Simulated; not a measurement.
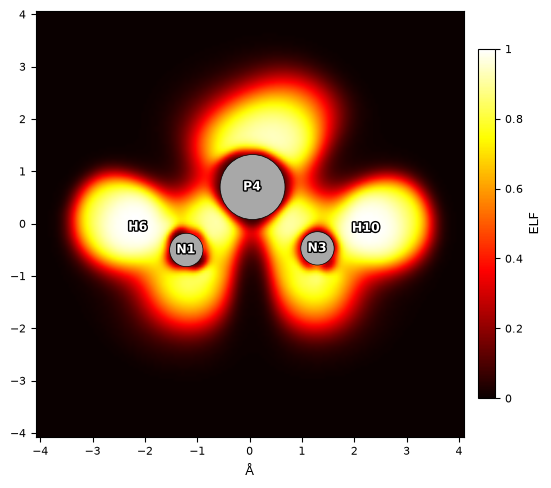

The picture shows: H6N3P. Electron localisation function on the plane of atoms N1, P4 and N3. Grey discs cover the atomic cores.

Geometry: PBE0-D3(BJ)/def2-SVP.

Theory: isolated molecule in a Gaussian basis; Kohn-Sham density functional theory, functional PBE0.

```yaml
atoms:
  - { symbol: N, position_ang: [0.4595, -1.3220, 1.9870] }
  - { symbol: N, position_ang: [0.7186, -1.4983, -0.5757] }
  - { symbol: N, position_ang: [-0.9682, 0.2776, 0.6879] }
  - { symbol: P, position_ang: [0.6448, -0.2733, 0.6035] }
  - { symbol: H, position_ang: [0.1592, -0.7890, 2.8019] }
  - { symbol: H, position_ang: [1.3378, -1.7827, 2.2196] }
  - { symbol: H, position_ang: [1.5238, -1.5208, -1.1883] }
  - { symbol: H, position_ang: [0.3237, -2.4141, -0.3745] }
  - { symbol: H, position_ang: [-1.6923, -0.4398, 0.6776] }
  - { symbol: H, position_ang: [-1.1863, 1.0275, 0.0395] }
```

Question: Read the bonding off the picture.

Answer: Atoms in the plane: N, P and H.
P–N (1.71 Å): the ELF peaks at about 0.90 between the atoms; a polar covalent bond.
N–H (1.02 Å): the ELF climbs to about 1 towards the hydrogen, as it does in any bond to H; a covalent bond by its length.
P–N (1.75 Å): the ELF peaks at about 0.90 between the atoms; a polar covalent bond.
The ELF also peaks beside P4, away from the bonds: lone-pair regions.

The run behind this (10 atoms in its input) took 11 s of wall time on one thread of AMD EPYC (Zen 3). Launch command: `dft run input.yaml --threads 1 --pin off --max-ram 2610MiB --events-out events.jsonl --progress --plain --runs-dir runs`. The host was shared with other jobs. The program was a development build.
